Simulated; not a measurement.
# Ga3Cu: what a guessed cell relaxes into

The task: take a trial cell of Ga3Cu to zero force and stress.

Computed with an electronic-structure code (DFT PBE, scalar-relativistic, plane waves, PAW, unless a step's input says otherwise).

## (1) The structure to begin with

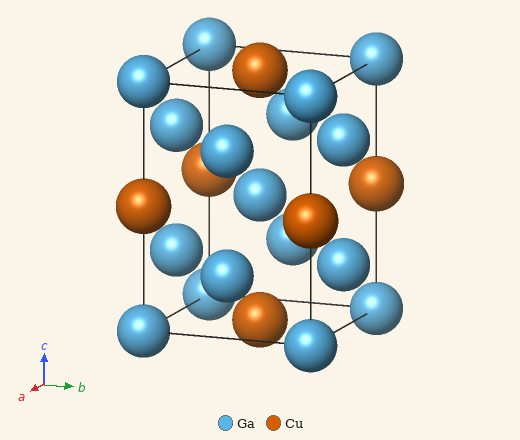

Start, viewed slightly off an axis; gallium blue, copper orange. Atoms on the faces are drawn again on the opposite ones. The cell drawn here is the conventional one.

Structure file:

```xyz
4
Lattice="-2.4101 2.4101 3.4360 2.4101 -2.4101 3.4360 2.4101 2.4101 -3.4360" Properties=species:S:1:pos:R:3 pbc="T T T"
Ga    0.0000    2.4101    1.7180
Ga    2.4101    0.0000    1.7180
Ga    0.0000    0.0000    0.0000
Cu    0.0000    0.0000    3.4360
```

The cell is invented: random cell by space group and Wyckoff sites (I4/mmm, No. 139). Lengths come from tabulated atomic sizes and are only a guess.

## (2) A first look at the guess

input.yaml reads:

```yaml
crystal:
  lattice:
    - [-2.41010753, 2.41010753, 3.43601761]
    - [2.41010753, -2.41010753, 3.43601761]
    - [2.41010753, 2.41010753, -3.43601761]
  atoms:
    - { symbol: Ga, position: [0.75, 0.25, 0.5] }
    - { symbol: Ga, position: [0.25, 0.75, 0.5] }
    - { symbol: Ga, position: [0.0, 0.0, 0.0] }
    - { symbol: Cu, position: [0.5, 0.5, 0.0] }
basis:
  ecutwfc: 420
kpoints:
  mp_grid: { grid: [6, 6, 6] }
hamiltonian:
  xc: pbe
scf:
  occupations: { method: gaussian, width: 0.1 }
  lower_state_search: "off"
output:
  forces: true
  stress: true
  eigenvalues: true
```

Command:

```console
$ dft run input.yaml --threads 1 --pin off --max-ram 2560MiB --backend cpu --events-out ev --progress --plain --runs-dir out
```

The program printed (excerpt; [...] marks lines left out):

```text
Warning: RAYON_NUM_THREADS=1 ignored (pool sized by the plan → 1); use --threads N
[...]
Pseudopotentials: kind: paw
Pseudopotential: Ga, paw, valence charge 13, recommended cutoff 420 eV (normal), Ga.paw
Pseudopotential: Cu, paw, valence charge 19, recommended cutoff 420 eV (normal), Cu.paw
Functional definition: PBE
[...]
Crystal: 4 atoms, lattice volume = 79.834 Å³
Basis set: ecut = 420 eV, 1511 PW (Γ), exchange–correlation on 72×72×72 points (8 copies of the dense FFT grid, shifted against one another)
Bands: 35, of which v1, the nominal top of the filled ones, is band 29 counted from 1 (28 counted from 0)
Symmetry: 16 space group operations
Space group: I4/mmm (ITA 139), of the structure as read, at distance tolerance 4.3e-5 Å
[...]
SCF converged after 7 iterations
Free energy (F): -17973.385703 eV
[...]
E sigma→0 (E₀):  -17973.378134 eV
Entropy (-TS):   -0.015139 eV (-3.785 meV/atom)
Fermi energy:    8.975664 eV
[...]
--- Forces (eV/Å), atoms counted from 1 ---
  atom   1  Ga     0.00000000     0.00000000     0.00000000
  atom   2  Ga     0.00000000     0.00000000     0.00000000
  atom   3  Ga     0.00000000     0.00000000     0.00000000
  atom   4  Cu     0.00000000     0.00000000     0.00000000
[...]
--- Stress (GPa, compression-positive) ---
       -6.961185      -0.000000       0.000000
       -0.000000      -6.961185      -0.000000
        0.000000      -0.000000      -6.215909
  P = ⅓ Tr σ = -6.7128 GPa (-67.128 kbar)
--- Band table (eV; the first three rows and the last of 30) ---
[...]
```

Run time: 2.4 s. Hardware: 1 thread of Intel Xeon 6975P-C (Granite Rapids), shared host; peak memory 0.41 GiB.

Read-out: pressure -6.7 GPa, largest force 0.00 eV/Å, gap on this mesh none (metal). A guess like this is first relaxed loosely on the coarse mesh.

(Part 1 of 3 ends here.)
